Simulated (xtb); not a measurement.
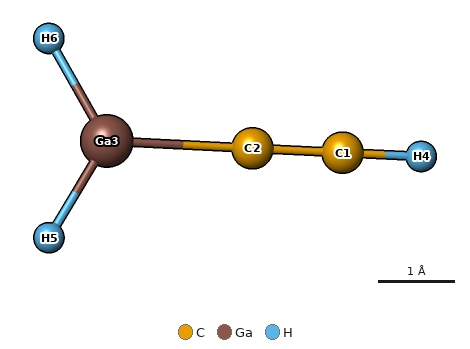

**Figure 1.** The starting structure (ball-and-stick view, seen at a tilt; atoms are numbered from 1 in the order of the input). Sticks mark near contacts. Bond lengths as drawn: C–C 1.21 Å, C–Ga 1.95 Å, C–H 1.06 Å and Ga–H 1.56 Å.

**Molecular dynamics, with input and output: C$_{2}$H$_{3}$Ga**

System: C$_{2}$H$_{3}$Ga.
Method: GFN1-xTB (xtb 6.7.1).

The geometry comes from this level: GFN2-xTB.

Input file (coord):
```
$coord
     -2.374195211196     -2.565038652522     -0.482503771401  c
     -0.836203810147     -0.901701717626     -0.174251645952  c
      1.650373413681      1.782446372531      0.336087791265  ga
     -3.716618855608     -4.016707364198     -0.752016511295  h
      3.405532140972      2.595330962300     -1.895640967396  h
      1.871150116821      3.105651502255      2.968362899301  h
$end
```

File input.inp:
```
$md
   temp=500
   time=1
   step=2
   dump=50
   hmass=4
   shake=2
   nvt=false
   sccacc=2
$end
```

Launched with:
```bash
xtb coord --etemp 1 --input input.inp --gfn 1 --md -P 1 > coord.out 2> xtb.err
```

What the program printed:
```
* xtb version 6.7.1
   ID    Z sym.   atoms
    1    6 c      1, 2
    2   31 ga     3
    3    1 h      4-6

           -------------------------------------------------
          |                Calculation Setup                |
           -------------------------------------------------

          program call               : xtb coord --etemp 1 --input input.inp --gfn 1 --md -P 1
          coordinate file            : coord
          omp threads                :                     1

           -------------------------------------------------
          |                 G F N 1 - x T B                 |
           -------------------------------------------------

      * Hamiltonian:
        H0-scaling (s, p, d)           1.850000    2.250000    2.000000
        zeta-weighting                 0.000000
      * Dispersion:
        s8                             2.400000
        a1                             0.630000
        a2                             5.000000
        s9                             0.000000
      * Repulsion:
        kExp                           1.500000
        rExp                           1.000000
      * Coulomb:
        alpha                          2.000000
        third order                    atomic
        anisotropic                    false
      * Halogen bond correction:
        rad-scale                      1.300000
        damping                        0.440000

          ...................................................
          :                      SETUP                      :
          :.................................................:
          :  # basis functions                  24          :
          :  # atomic orbitals                  23          :
          :  # shells                           13          :
          :  # electrons                        14          :
          :  # halogen bonds                     0          :
          :  max. iterations                   250          :
          :  Hamiltonian                  GFN1-xTB          :
          :  restarted?                      false          :
          :  GBSA solvation                  false          :
          :  PC potential                    false          :
          :  electronic temp.            1.0000000     K    :
          :  accuracy                    1.0000000          :
          :  -> integral cutoff          0.2500000E+02      :
          :  -> integral neglect         0.1000000E-07      :
          :  -> SCF convergence          0.1000000E-05 Eh   :
          :  -> wf. convergence          0.2000000E-04 e    :
          :  Broyden damping             0.4000000          :
          :  net charge                          0          :
          :  unpaired electrons                  0          :
          ...................................................

 iter      E             dE          RMSdq      gap      omega  full diag
   1     -7.2048942 -0.720489E+01  0.796E+00    5.36       0.0  T
   2     -7.2269430 -0.220488E-01  0.469E+00    5.78       1.0  T
   3     -7.2271837 -0.240663E-03  0.603E-01    5.60       1.0  T
   4     -7.2276454 -0.461667E-03  0.180E-01    5.66       1.0  T
   5     -7.2277181 -0.727759E-04  0.252E-02    5.68       1.6  T
   6     -7.2277204 -0.222779E-05  0.578E-03    5.69       7.1  T
   7     -7.2277204 -0.414852E-07  0.657E-04    5.69      62.1  T
   8     -7.2277204  0.248868E-11  0.174E-04    5.69     234.8  T
   9     -7.2277204 -0.120749E-09  0.136E-05    5.69    3002.2  T

   *** convergence criteria satisfied after 9 iterations ***

         #    Occupation            Energy/Eh            Energy/eV
      -------------------------------------------------------------
         1        2.0000           -0.6205672             -16.8865
         2        2.0000           -0.5728267             -15.5874
         3        2.0000           -0.5514855             -15.0067
         4        2.0000           -0.4648978             -12.6505
         5        2.0000           -0.4575369             -12.4502
         6        2.0000           -0.4565191             -12.4225
         7        2.0000           -0.4447084             -12.1011 (HOMO)
         8                         -0.2357747              -6.4158 (LUMO)
         9                         -0.2028676              -5.5203
        10                         -0.1773706              -4.8265
        11                         -0.1377009              -3.7470
        12                         -0.1028767              -2.7994
       ...                                ...                  ...
        23                          1.2753401              34.7038
      -------------------------------------------------------------
                  HL-Gap            0.2089337 Eh            5.6854 eV
             Fermi-level                  NaN Eh               NaN eV

 SCC (total)                   0 d,  0 h,  0 min,  0.003 sec
 SCC setup                      ...        0 min,  0.000 sec (  1.669%)
 Dispersion                     ...        0 min,  0.000 sec (  0.692%)
 classical contributions        ...        0 min,  0.000 sec (  0.314%)
 integral evaluation            ...        0 min,  0.001 sec ( 25.023%)
 iterations                     ...        0 min,  0.001 sec ( 30.929%)
 molecular gradient             ...        0 min,  0.001 sec ( 38.497%)
 printout                       ...        0 min,  0.000 sec (  2.701%)

         :::::::::::::::::::::::::::::::::::::::::::::::::::::
         ::                     SUMMARY                     ::
         :::::::::::::::::::::::::::::::::::::::::::::::::::::
         :: total energy              -7.083699018598 Eh    ::
         :: gradient norm              0.014149155498 Eh/a0 ::
         :: HOMO-LUMO gap              5.685374575418 eV    ::
         ::.................................................::
         :: SCC energy                -7.227720404763 Eh    ::
         :: -> electrostatic           0.004875543919 Eh    ::
         :: repulsion energy           0.145265681555 Eh    ::
         :: dispersion energy         -0.001244295389 Eh    ::
         :: halogen bond corr.         0.000000000000 Eh    ::
         :: add. restraining           0.000000000000 Eh    ::
         :: total charge              -0.000000000000 e     ::
         :::::::::::::::::::::::::::::::::::::::::::::::::::::

           -------------------------------------------------
          |                Property Printout                |
           -------------------------------------------------

    * Orbital Energies and Occupations

         #    Occupation            Energy/Eh            Energy/eV
      -------------------------------------------------------------
         1        2.0000           -0.6205672             -16.8865
         2        2.0000           -0.5728267             -15.5874
         3        2.0000           -0.5514855             -15.0067
         4        2.0000           -0.4648978             -12.6505
         5        2.0000           -0.4575369             -12.4502
         6        2.0000           -0.4565191             -12.4225
         7        2.0000           -0.4447084             -12.1011 (HOMO)
         8                         -0.2357747              -6.4158 (LUMO)
         9                         -0.2028676              -5.5203
        10                         -0.1773706              -4.8265
        11                         -0.1377009              -3.7470
        12                         -0.1028767              -2.7994
        13                         -0.0988000              -2.6885
        14                         -0.0656111              -1.7854
        15                         -0.0627996              -1.7089
        16                         -0.0459969              -1.2516
        17                         -0.0441357              -1.2010
        18                         -0.0365524              -0.9946
       ...                                ...                  ...
        23                          1.2753401              34.7038
      -------------------------------------------------------------
                  HL-Gap            0.2089337 Eh            5.6854 eV
             Fermi-level                  NaN Eh               NaN eV

  Mulliken/CM5 charges         n(s)   n(p)   n(d)
     1c    -0.04124 -0.09291   1.109  2.933  0.000
     2c    -0.13723 -0.13357   1.205  2.933  0.000
     3ga    0.34773  0.23030   1.275  1.224  0.153
     4h     0.05426  0.10891   0.946  0.000  0.000
     5h    -0.11188 -0.05645   1.112  0.000  0.000
     6h    -0.11163 -0.05629   1.112  0.000  0.000

Wiberg/Mayer (AO) data.
largest (>0.10) Wiberg bond orders for each atom

 ---------------------------------------------------------------------------
     #   Z sym  total        # sym  WBO       # sym  WBO       # sym  WBO
 ---------------------------------------------------------------------------
     1   6 c    3.986 --     2 c    2.845     4 h    0.968     3 ga   0.151
     2   6 c    3.907 --     1 c    2.845     3 ga   0.968
     3  31 ga   2.907 --     2 c    0.968     6 h    0.883     5 h    0.883
                             1 c    0.151
     4   1 h    0.995 --     1 c    0.968
     5   1 h    0.990 --     3 ga   0.883
     6   1 h    0.990 --     3 ga   0.883
 ---------------------------------------------------------------------------

Topologies differ in total number of bonds
Writing topology from bond orders to xtbtopo.mol

 dipole moment from electron density (au)
     X       Y       Z
  -0.0059  -0.0079   0.0029  total (Debye):    0.026

           -------------------------------------------------
          | TOTAL ENERGY               -7.083699018598 Eh   |
          | GRADIENT NORM               0.014149155498 Eh/α |
          | HOMO-LUMO GAP               5.685374575418 eV   |
           -------------------------------------------------
           -------------------------------------------------
          |               Molecular Dynamics                |
           -------------------------------------------------
 init_shake: metal bond            2           3 not constrained
 init_shake: metal bond            3           5 not constrained
 init_shake: metal bond            3           6 not constrained
 trajectories on xtb.trj or xtb.trj.<n>

 MD time /ps        :    1.00
 dt /fs             :    2.00
 SCC accuracy       :    2.00
 temperature /K     :  500.00
 max steps          :   500
 block length (av.) :  2500
 dumpstep(trj) /fs  :   50.00    25
 dumpstep(coords)/fs: 1000.00   500
 H atoms mass (amu) :     4
 # deg. of freedom  :    16
 SHAKE on. # bonds  :           2  all: T
         time (ps)    <Epot>      Ekin   <T>   T     Etot       error
      0    0.00      0.00000   0.0633    0.    0.    -7.02036    0.0000
    200    0.40     -7.02579   0.0196  907.  772.    -7.03588   -0.0019
    400    0.80     -7.04321   0.0285  903. 1126.    -7.03357   -0.0043
 average properties
 Epot               :  -7.0466957511440960
 Epot (accurate SCC):  -7.0603695174077350
 Ekin               :   2.2862414732069861E-002
 Etot               :  -7.0238333364120260
 T                  :   902.42329797579737
 normal exit of md()

------------------------------------------------------------------------
------------------------------------------------------------------------
 total:
 *  cpu-time:     0 d,  0 h,  0 min,  1.289 sec
 * ratio c/w:     1.000 speedup
 SCF:
 *  cpu-time:     0 d,  0 h,  0 min,  0.003 sec
 * ratio c/w:     1.000 speedup
 MD:
 *  cpu-time:     0 d,  0 h,  0 min,  1.282 sec
 * ratio c/w:     1.000 speedup
```

Standard error:
```
normal termination of xtb
```

Trajectory as extended XYZ (Å, eV, eV/Å), 20 frames, from step=0 to step=19:
```
6
Properties=species:S:1:pos:R:3 step=0 time_fs=0.0 energy=-192.75727
C    -1.2564   -1.3574   -0.2553
C    -0.4425   -0.4772   -0.0922
Ga    0.8733    0.9432    0.1779
H    -1.9667   -2.1256   -0.3980
H     1.8021    1.3734   -1.0031
H     0.9902    1.6434    1.5708
6
Properties=species:S:1:pos:R:3 step=1 time_fs=50.0 energy=-192.09437
C    -1.1594   -1.3071   -0.3751
C    -0.5426   -0.3560    0.0474
Ga    0.8706    0.9677    0.1647
H    -1.7132   -2.2027   -0.2954
H     1.7240    1.0537   -1.2061
H     0.8273    1.3760    1.8756
6
Properties=species:S:1:pos:R:3 step=2 time_fs=100.0 energy=-192.07055
C    -1.2567   -1.4232   -0.1941
C    -0.5690   -0.4284   -0.1581
Ga    0.8617    0.9514    0.1941
H    -1.8085   -2.2587   -0.5294
H     1.9007    1.6082   -0.8290
H     1.2729    1.7275    1.2944
6
Properties=species:S:1:pos:R:3 step=3 time_fs=150.0 energy=-192.08381
C    -1.2233   -1.3481   -0.2059
C    -0.2627   -0.6463    0.0140
Ga    0.8899    1.0036    0.1614
H    -2.0821   -1.8765   -0.5195
H     1.5453    1.1346   -1.1994
H     0.3897    1.3382    1.7428
6
Properties=species:S:1:pos:R:3 step=4 time_fs=200.0 energy=-192.02683
C    -1.1598   -1.2780   -0.3779
C    -0.2254   -0.6041   -0.0084
Ga    0.8266    0.9152    0.1937
H    -1.9405   -1.9574   -0.1680
H     1.5937    1.6958   -0.9654
H     1.0017    2.0609    1.1787
6
Properties=species:S:1:pos:R:3 step=5 time_fs=250.0 energy=-192.30441
C    -1.1820   -1.4863   -0.1690
C    -0.5824   -0.4491   -0.0006
Ga    0.8642    1.0350    0.1536
H    -1.6880   -2.3163   -0.5816
H     1.7050    0.9754   -1.0883
H     1.1209    1.2113    1.7636
6
Properties=species:S:1:pos:R:3 step=6 time_fs=300.0 energy=-192.05979
C    -1.0175   -1.3126   -0.1097
C    -0.7319   -0.1668   -0.3729
Ga    0.8474    0.8928    0.1970
H    -1.4608   -2.2674   -0.1937
H     1.5928    1.4606   -1.1164
H     1.2529    1.7868    1.5869
6
Properties=species:S:1:pos:R:3 step=7 time_fs=350.0 energy=-192.33365
C    -1.2457   -1.4249   -0.2822
C    -0.5080   -0.5100    0.0050
Ga    0.8590    1.0119    0.1369
H    -1.9163   -2.2233   -0.1152
H     2.0167    1.2814   -0.7705
H     1.0950    1.2140    1.5926
6
Properties=species:S:1:pos:R:3 step=8 time_fs=400.0 energy=-191.98812
C    -1.2488   -1.2021   -0.2513
C    -0.2730   -0.4970   -0.1306
Ga    0.8913    0.9087    0.1965
H    -1.9890   -1.9541   -0.2926
H     1.2795    1.3396   -1.3190
H     0.6454    1.9775    1.5940
6
Properties=species:S:1:pos:R:3 step=9 time_fs=450.0 energy=-192.24059
C    -1.2805   -1.3277   -0.1090
C    -0.2702   -0.6906    0.0839
Ga    0.8662    0.9469    0.1508
H    -2.0558   -1.6387   -0.7549
H     1.6967    1.5979   -0.9334
H     0.8189    1.6967    1.3971
6
Properties=species:S:1:pos:R:3 step=10 time_fs=500.0 energy=-192.12733
C    -1.2761   -1.4613   -0.2904
C    -0.4650   -0.5652   -0.2389
Ga    0.8913    1.0230    0.1830
H    -2.0185   -2.1736   -0.0523
H     1.8199    0.9274   -1.0794
H     0.7938    1.5996    1.7923
6
Properties=species:S:1:pos:R:3 step=11 time_fs=550.0 energy=-191.98410
C    -1.1610   -1.2637   -0.2693
C    -0.6188   -0.2257    0.0345
Ga    0.8525    0.8934    0.1362
H    -1.3710   -2.2947   -0.1800
H     1.9564    1.5296   -0.6445
H     0.8028    1.7646    1.4165
6
Properties=species:S:1:pos:R:3 step=12 time_fs=600.0 energy=-191.99545
C    -1.2181   -1.4064   -0.1630
C    -0.3638   -0.5498   -0.1597
Ga    0.8436    1.0349    0.1834
H    -1.7821   -2.2252   -0.5185
H     1.5724    0.6221   -1.1318
H     1.1571    1.5382    1.6837
6
Properties=species:S:1:pos:R:3 step=13 time_fs=650.0 energy=-191.98793
C    -1.1804   -1.3689   -0.1719
C    -0.3847   -0.5558    0.2397
Ga    0.8815    0.9064    0.1244
H    -1.9889   -1.8027   -0.6947
H     1.4715    1.9325   -0.8599
H     0.7545    1.9504    1.4445
6
Properties=species:S:1:pos:R:3 step=14 time_fs=700.0 energy=-192.19180
C    -1.2287   -1.3316   -0.3277
C    -0.2514   -0.6261   -0.2234
Ga    0.8475    0.9860    0.1922
H    -2.0552   -1.8173    0.1151
H     1.6074    1.1270   -1.1623
H     1.0219    1.4814    1.6121
6
Properties=species:S:1:pos:R:3 step=15 time_fs=750.0 energy=-192.05496
C    -1.3653   -1.3291   -0.0775
C    -0.6046   -0.3884   -0.0868
Ga    0.9157    0.9478    0.1151
H    -1.6904   -2.3160   -0.2659
H     1.8011    1.8209   -0.8631
H     0.7453    1.2315    1.8779
6
Properties=species:S:1:pos:R:3 step=16 time_fs=800.0 energy=-192.16931
C    -1.1819   -1.2971   -0.0921
C    -0.4941   -0.3353   -0.3484
Ga    0.8423    0.9413    0.2061
H    -1.8481   -2.0909   -0.2948
H     1.5613    1.3698   -1.0810
H     1.5402    1.3163    1.3676
6
Properties=species:S:1:pos:R:3 step=17 time_fs=850.0 energy=-191.91358
C    -1.2101   -1.3812   -0.3160
C    -0.5584   -0.5033    0.2019
Ga    0.9257    0.9749    0.1439
H    -2.0892   -1.9443   -0.4749
H     1.1062    1.6253   -1.3026
H     1.0603    1.0839    1.8729
6
Properties=species:S:1:pos:R:3 step=18 time_fs=900.0 energy=-192.17967
C    -1.3305   -1.2572   -0.3388
C    -0.2607   -0.7351   -0.1227
Ga    0.8639    0.9443    0.2093
H    -2.1111   -1.9660   -0.2802
H     1.1426    1.8612   -0.9874
H     1.5906    1.7282    1.2662
6
Properties=species:S:1:pos:R:3 step=19 time_fs=950.0 energy=-192.12037
C    -1.2871   -1.3077   -0.1103
C    -0.3909   -0.4984   -0.0362
Ga    0.8762    0.9895    0.1594
H    -1.6789   -2.1678   -0.5812
H     0.9696    1.8361   -1.1665
H     1.3773    0.6070    1.6706
```

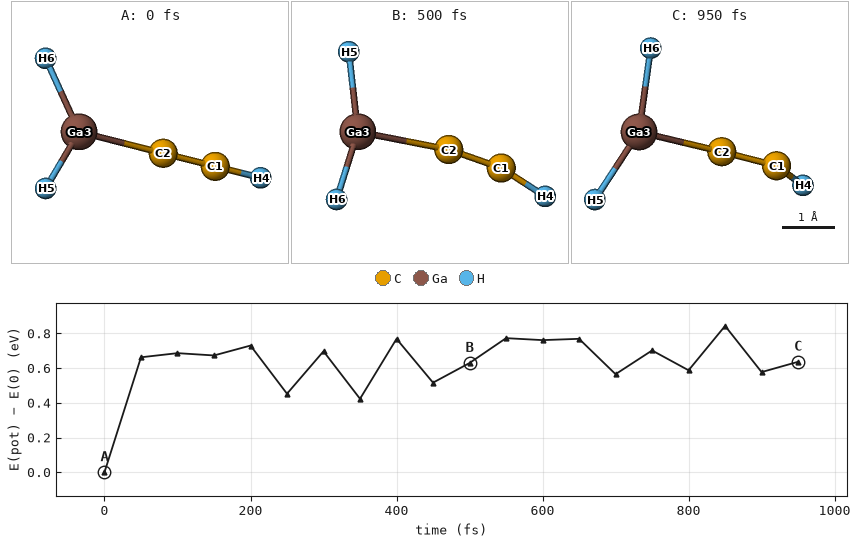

**Figure 2.** Frames of the molecular dynamics (ball-and-stick, seen at an oblique angle) above the curves, on which the letters mark them. The trajectory kept here has 20 frames over 950 fs. The potential energy ends 0.637 eV above its first value. After an unweighted best fit of the last frame on the first, the root-mean-square displacement is 0.27 Å.

Summary:

```tsv
quantity	value
outcome	finished
trajectory	20 frames kept, 950 fs
electrons treated	14
potential energy (first step)	−7.083699 hartree
dispersion energy (first step)	−0.001244 hartree
basis functions (first step)	24
hardware	1 thread of Intel Xeon (Sapphire Rapids), 128 GiB of memory available, shared host
wall time	1.4 s
peak memory	0.07 GiB
```

Notes:

Settings chosen away from the usual ones: method = gfn1-xtb; task = md; x = {"md_temperature": 500, "md_time": 1, "time_step": 2, "md_dump": 50, "hydrogen_mass": 4, "shake": 2, "nvt": "false", "md_scc_accuracy": 2, "etemp": 1}; partner = base.
